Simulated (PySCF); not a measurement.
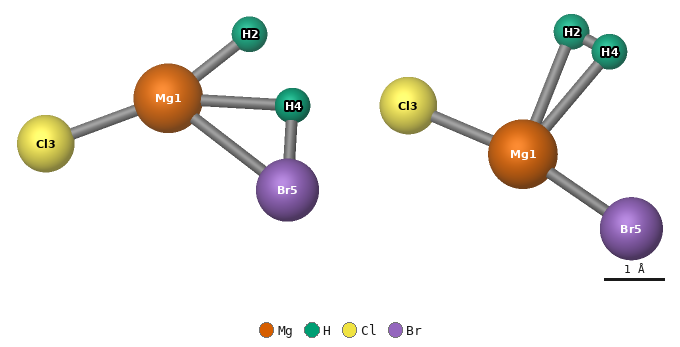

Two geometries of MgH₂BrCl (started from a transition state, displaced along its imaginary mode), drawn at one scale. One is the start of a relaxation, the other its converged end. Style: ball-and-stick. Shown at a tilt.

These are results of RKS PBE0-D4/def2-TZVP, density fitting in PySCF, not measurements. 

Which of the two is the end point?

The right one is the relaxed one. The largest move after the best rigid fit is that of H4, 1.05 Å. By element the largest moves are H 1.05 Å, Mg 1.03 Å, Cl 0.76 Å, Br 0.69 Å. Near-neighbour distances that change, for instance: H4–Br5 1.490 → 3.165 Å, H2–H4 1.493 → 0.756 Å, Mg1–H2 1.746 → 2.277 Å, Mg1–Br5 2.671 → 2.329 Å. Bonds break, among them: H4–Br5 (1.49 → 3.17 Å). Bond angles that change, for instance: Cl3–Mg1–Br5 121.3° → 168.8°. The energy falls by 1.716 eV in 21 geometry steps.

Cost: the PBE0-D4/def2-TZVP run behind this (5 atoms in its input) took 1.8 min on 4 threads of virtual AMD Turin. The host was shared, so the time is rough.
